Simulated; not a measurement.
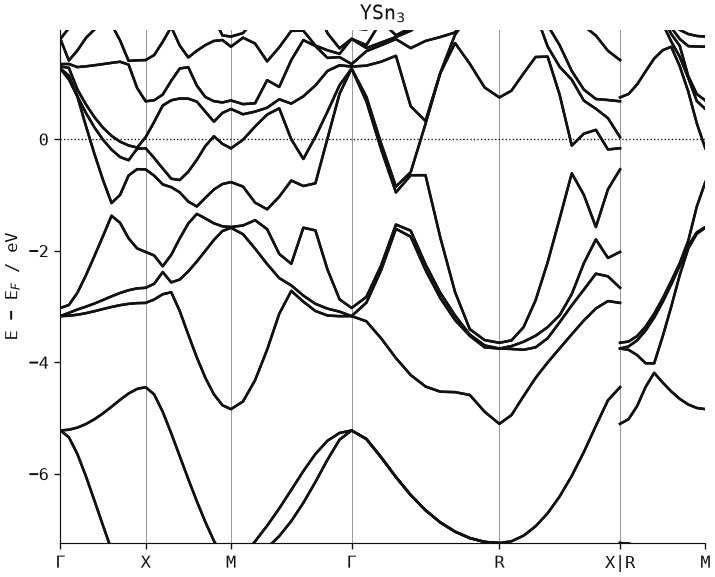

Band structure. Energies are counted from the Fermi level.

**What lattice type does the k path imply?**

A simple cubic lattice: the path Γ–X–M–Γ–R–X|R–M runs through the special points of its Brillouin zone.

System: YSn₃, space group Pm-3m (No. 221), 4 atoms in the cell, AuCu3 type.

DFT PBE, spin-orbit coupling, plane waves, PAW, 6×6×6 k mesh, 420 eV cutoff, Gaussian smearing of 0.05 eV.

**Is there a gap at the Fermi level?**

A metal: 6 spinor bands cross the Fermi level along this path (the two partners of a degenerate pair count as two).

**Which levels at M lie nearest to the Fermi level?**

At M the nearest levels lie 0.17 eV below and 0.54 eV above the Fermi level.

Timing: the PBE single point with spin-orbit coupling behind this (4 atoms in its input) took 33 s (wall time) on 8 threads of Arm Neoverse V1, with a peak memory of 1.3 GiB. The host was shared, and the program was a development build.
